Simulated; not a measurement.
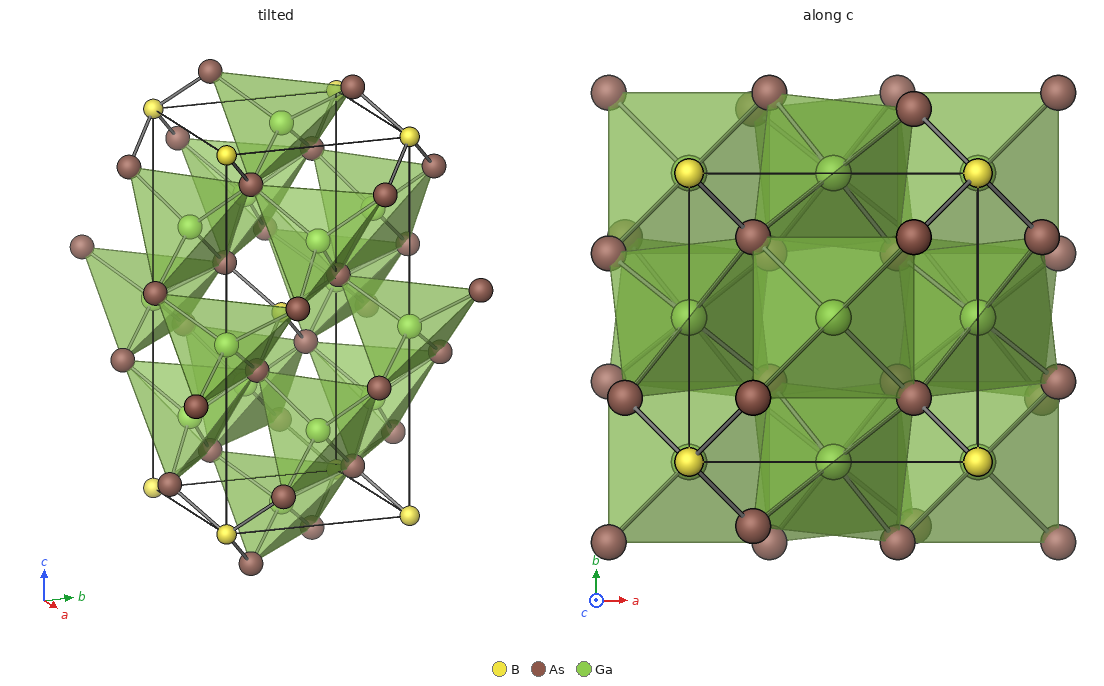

Polyhedral representation of a periodic structure, projected slightly off an axis and along the c axis. Thin lines show the conventional unit cell, with boundary atoms drawn in all their periodic places. A few atoms beyond the faces are included.

Ga3BAs4, space group I-42m (No. 121), a = 5.454 Å, b = 5.454 Å, c = 10.837 Å, α = 90.00°, β = 90.00°, γ = 90.00°. The structure comes from a structure type filled with these elements by a generator (whether the compound takes this form wasn't checked). Earlier steps of the study, as a rule a relaxation of our own, may have changed the cell and positions, so they can lie some per cent off the listed ones. The program was used for an electronic-structure calculation on it.

This one geometry was computed with an electronic-structure code (DFT, plane waves, PAW) at five levels of theory: PBE with spin-orbit coupling, r2SCAN, PBE, PBE0 and HSE06. It was relaxed beforehand with r2SCAN.

Q: Which level gives the highest pressure at this volume, and what does that say about its equilibrium volume?

A: Highest: PBE with spin-orbit coupling (2.6 GPa) and PBE (2.6 GPa), which points to the largest equilibrium volume. Lowest, with the smallest volume: r2SCAN (0.0 GPa), PBE0 (0.1 GPa) and HSE06 (0.3 GPa). Levels within 0.5 GPa of each other can't be told apart.

Q: How does the band gap change with the level of theory?

A: PBE with spin-orbit coupling: a gap of 0.77 eV, direct; PBE: a gap of 0.88 eV, direct; r2SCAN: a gap of 1.19 eV, indirect; HSE06: a gap of 1.60 eV, indirect; PBE0: a gap of 2.22 eV, indirect.

Q: Collect the results in a table.

A:
| level | cutoff (eV) | k-mesh of the run's cell | gap (eV) | pressure (GPa) |
| --- | --- | --- | --- | --- |
| PBE with spin-orbit coupling | 420 | 6×6×6 | 0.77 | 2.6 |
| r2SCAN | 500 | 6×6×6 | 1.19 | 0.0 |
| PBE | 420 | 6×6×6 | 0.88 | 2.6 |
| PBE0 | 420 | 4×4×4 | 2.22 | 0.1 |
| HSE06 | 420 | 4×4×4 | 1.60 | 0.3 |

Gaps are taken on the k-mesh, the band path or extra points of each run.

Run times: 5 timed runs behind this (inputs of 8 atoms) took 21 s to 4.3 min of wall time each (median 94 s), on 4 threads of Arm Neoverse V1. For example: PBE band structure, 21 s; r2SCAN single point, 26 s; PBE0 single point, 4.2 min; HSE06 single point, 4.3 min. Launch command: `dft run input.yaml --threads 4 --pin off --max-ram 6451MiB --backend cpu --events-out ev --progress --plain --runs-dir out`. The times give a sense of scale, and aren't a controlled comparison. The hosts were shared with other jobs. The program was a development build.
